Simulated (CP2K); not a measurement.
# SiHClOF (SMILES O[Si](F)Cl) at MNDO

Aim: the vertical electron affinity of SiHClOF at MNDO, from 2 runs. 

Program for the calculation: CP2K 2026.2.

1 further run of the same task is left out (set aside as unsound or not needed).

## Step 1: The system as given

The species is SiHClOF (5 atoms), meant as a doublet with charge 0. As SMILES, `O[Si](F)Cl`. The shape is that of a PBE0-D4/def2-TZVP optimisation. This is one conformer, not always the lowest.

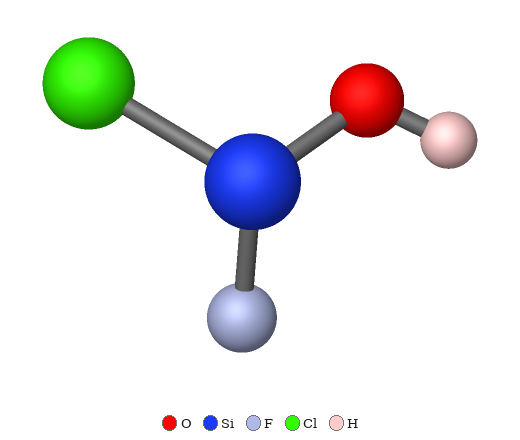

Viewed from a chosen angle; oxygen red, silicon blue, fluorine light blue, chlorine green, hydrogen pink.

## Step 2: Energy and gradient at MNDO

Contents of molecule.xyz:

```xyz
5

O     -0.003500     1.141300    -0.013500
Si     0.078300    -0.426700     0.425700
F      0.979500    -1.232100    -0.616800
Cl    -1.825100    -1.157700     0.353200
H      0.820600     1.601600    -0.189800
```

Contents of molecule.inp:

```
&GLOBAL
  PROJECT molecule
  RUN_TYPE ENERGY_FORCE
  PRINT_LEVEL MEDIUM
&END

&FORCE_EVAL
  METHOD Quickstep
  &DFT
    CHARGE 0
    MULTIPLICITY 2
    LSD T
    &QS
      METHOD MNDO
      EPS_DEFAULT 1.0E-10
      &SE
        &COULOMB
          CUTOFF [angstrom] 50
          RC_RANGE [angstrom] 0
        &END
        &EXCHANGE
          CUTOFF [angstrom] 50
          RC_RANGE [angstrom] 0
        &END
      &END
    &END
    # no periodic images
    &POISSON
      PERIODIC NONE
      POISSON_SOLVER ANALYTIC
    &END
    &SCF
      SCF_GUESS ATOMIC
      EPS_SCF 1.0E-06
      MAX_SCF 150
      &DIAGONALIZATION
        ALGORITHM STANDARD
      &END
      &MIXING
        METHOD DIRECT_P_MIXING
        ALPHA 0.4
      &END
    &END
    &PRINT
      &MOMENTS
        PERIODIC F
        REFERENCE COM
        MAX_MOMENT 1
      &END
      &MO ON
        ENERGIES T
        OCCUPATION_NUMBERS T
        NDIGITS 6
        &EACH
          QS_SCF 0
        &END
        ADD_LAST NUMERIC
      &END
      &HIRSHFELD OFF
      &END
    &END
  &END
  &SUBSYS
    &CELL
      ABC [angstrom] 14.8 14.8 13
      PERIODIC NONE
    &END
    &TOPOLOGY
      COORD_FILE_NAME molecule.xyz
      COORD_FILE_FORMAT XYZ
      &CENTER_COORDINATES
      &END
    &END
  &END
  # extra output
  &PRINT
    &FORCES ON
    &END
  &END
&END
```

Launch:

```bash
OMP_NUM_THREADS=1 cp2k.psmp molecule.inp > molecule.out
```

Log:

```text
CP2K| version string:                                       CP2K version 2026.2
[...]
 GLOBAL| Method name                                                        CP2K
[...]
 GLOBAL| Run type                                                   ENERGY_FORCE
[...]
                             - Atoms:                                          5
[...]
                             - Spherical basis functions:                     17
[...]
 Number of electrons:                                                         13
[...]
     1 P_Mix/Diag. 0.40E+00    0.0     0.40649128       -42.7474113431 -4.27E+01
[...]
    17 DIIS/Diag.  0.95E-07    0.0     0.00000020       -46.3733053666 -2.88E-12
  *** SCF run converged in    17 steps ***
  Core-core repulsion energy [eV]:                           1350.63839427423977
  Core Hamiltonian energy [eV]:                             -2160.72442662790991
  Two-electron integral energy [eV]:                         -903.59156134700140
  Electronic energy [eV]:                                   -2612.52020730141066
  Total energy [eV]:                                        -1261.88181302717089
  Atomic reference energy [eV]:                              1254.03423889242663
  Heat of formation [kcal/mol]:                              -180.96937303681582
[...]
 SE_DIPOLE| Moment [Debye]         -3.46632421      -1.36668440      -1.69807154
 SE_DIPOLE| Derivative [a.u.]       0.00000000       0.00000000       0.00000000
 ENERGY| Total FORCE_EVAL ( QS ) energy [hartree]            -46.373305366575131
 FORCES| Atomic forces [hartree/bohr]
 FORCES|   Atom     x               y               z               |f|
 FORCES|      1  4.15785957E-02  1.58910571E-02 -4.13675147E-03   4.47036691E-02
 FORCES|      2  8.93259965E-03 -1.10197377E-02 -1.20084956E-02   1.85857451E-02
 FORCES|      3 -2.80672543E-04  1.20821780E-02  9.73012715E-03   1.55155785E-02
 FORCES|      4 -2.25685324E-02 -1.08886344E-02  4.98001499E-03   2.55480247E-02
 FORCES|      5 -2.76619904E-02 -6.06486306E-03  1.43510490E-03   2.83553840E-02
 FORCES| Sum     8.32667268E-16 -4.99600361E-16 -1.11022302E-16
 FORCES| Total atomic force                                       9.77374674E-16
[...]
```

It took 0.22 s on 1 thread of Arm Neoverse V2, shared host.

## Step 3: The singlet anion

molecule.xyz is that of step 2.

Contents of qs.inp:

```
&GLOBAL
 PROJECT qs
 RUN_TYPE ENERGY_FORCE
 PRINT_LEVEL MEDIUM
&END GLOBAL
&FORCE_EVAL
 METHOD QS
 &DFT
  CHARGE -1
  &QS
   METHOD MNDO
   EPS_DEFAULT 1.0E-10
   &SE
    &COULOMB
     CUTOFF [angstrom] 50
     RC_RANGE [angstrom] 0
    &END COULOMB
    &EXCHANGE
     CUTOFF [angstrom] 50
     RC_RANGE [angstrom] 0
    &END EXCHANGE
   &END SE
  &END QS
  &POISSON
   PERIODIC NONE
   POISSON_SOLVER ANALYTIC
  &END POISSON
  &SCF
   SCF_GUESS ATOMIC
   EPS_SCF 1.0E-06
   MAX_SCF 100
   ADDED_MOS 4
   &DIAGONALIZATION
    ALGORITHM STANDARD
   &END DIAGONALIZATION
   &MIXING
    METHOD DIRECT_P_MIXING
    ALPHA 0.4
   &END MIXING
  &END SCF
  &PRINT
   &MOMENTS
    PERIODIC F
    REFERENCE COM
    MAX_MOMENT 1
   &END MOMENTS
   &MO ON
    ENERGIES T
    OCCUPATION_NUMBERS T
    NDIGITS 6
    &EACH
     QS_SCF 0
    &END EACH
    ADD_LAST NUMERIC
   &END MO
   &HIRSHFELD OFF
   &END HIRSHFELD
  &END PRINT
 &END DFT
 &SUBSYS
  &CELL
   ABC 14.8 14.8 13
   PERIODIC NONE
  &END CELL
  &TOPOLOGY
   COORD_FILE_NAME molecule.xyz
   COORD_FILE_FORMAT XYZ
   &CENTER_COORDINATES
   &END CENTER_COORDINATES
  &END TOPOLOGY
 &END SUBSYS
 &PRINT
  &FORCES ON
  &END FORCES
 &END PRINT
&END FORCE_EVAL
```

Launch:

```bash
OMP_NUM_THREADS=1 cp2k.psmp -i qs.inp -o qs.out
```

Log:

```text
CP2K| version string:                                       CP2K version 2026.2
[...]
 GLOBAL| Method name                                                        CP2K
[...]
 GLOBAL| Run type                                                   ENERGY_FORCE
[...]
                             - Atoms:                                          5
[...]
                             - Spherical basis functions:                     17
[...]
 Number of electrons:                                                         26
[...]
     1 P_Mix/Diag. 0.40E+00    0.0     0.81223341       -43.1468321928 -4.31E+01
[...]
    17 DIIS/Diag.  0.43E-07    0.0     0.00000027       -46.4247108376 -8.95E-13
  *** SCF run converged in    17 steps ***
  Core-core repulsion energy [eV]:                           1350.63839427423977
  Core Hamiltonian energy [eV]:                             -2203.73822327584594
  Two-electron integral energy [eV]:                         -820.36159605910893
  Electronic energy [eV]:                                   -2613.91902130540029
  Total energy [eV]:                                        -1263.28062703116075
  Atomic reference energy [eV]:                              1254.03423889242663
  Heat of formation [kcal/mol]:                              -213.22679283949878
[...]
 SE_DIPOLE| Moment [Debye]         -1.53560138      -1.03064504       1.67120173
 SE_DIPOLE| Derivative [a.u.]       0.00000000       0.00000000       0.00000000
 ENERGY| Total FORCE_EVAL ( QS ) energy [hartree]            -46.424710837585209
 FORCES| Atomic forces [hartree/bohr]
 FORCES|   Atom     x               y               z               |f|
 FORCES|      1  2.70533512E-02  4.90948266E-02 -3.54766090E-02   6.63383418E-02
 FORCES|      2  4.64564998E-02 -2.27147877E-02  6.97229373E-02   8.68070040E-02
 FORCES|      3  3.43655312E-03  5.55862813E-03 -2.66284985E-02   2.74187012E-02
 FORCES|      4 -5.16504404E-02 -1.84507448E-02 -1.15660324E-02   5.60532879E-02
 FORCES|      5 -2.52959638E-02 -1.34879222E-02  3.94820258E-03   2.89378322E-02
 FORCES| Sum    -5.55111512E-17 -1.05471187E-15 -6.93889390E-17
 FORCES| Total atomic force                                       1.05844860E-15
[...]
```

It took 0.22 s on 1 thread of Arm Neoverse V2, shared host.

## Step 4: Summary of results

Level: MNDO.

```
                                                  quantity            value
                             doublet SiHClOF: total energy     -46.37331 Eh
                            doublet SiHClOF: dipole moment           4.09 D
       doublet SiHClOF: HOMO energy (highest over α and β)         -9.67 eV
doublet SiHClOF: heat of formation at this unrelaxed shape  -181.0 kcal/mol
                 doublet SiHClOF: largest force on an atom       2.299 eV/Å
                               singlet anion: total energy     -46.42471 Eh
                                singlet anion: HOMO energy         -1.51 eV
                                singlet anion: LUMO energy          7.10 eV
                              singlet anion: HOMO–LUMO gap          8.61 eV
  singlet anion: heat of formation at this unrelaxed shape  -213.2 kcal/mol
                   singlet anion: largest force on an atom       4.464 eV/Å
         vertical electron affinity (to the singlet anion)         1.399 eV
```

At fixed nuclei the extra electron is bound by 1.40 eV (32 kcal/mol). The largest force (doublet SiHClOF) is 2.30 eV/Å: the shape isn't a stationary point for this species at this level. A minimal valence basis can't be trusted even for the sign of an electron affinity.
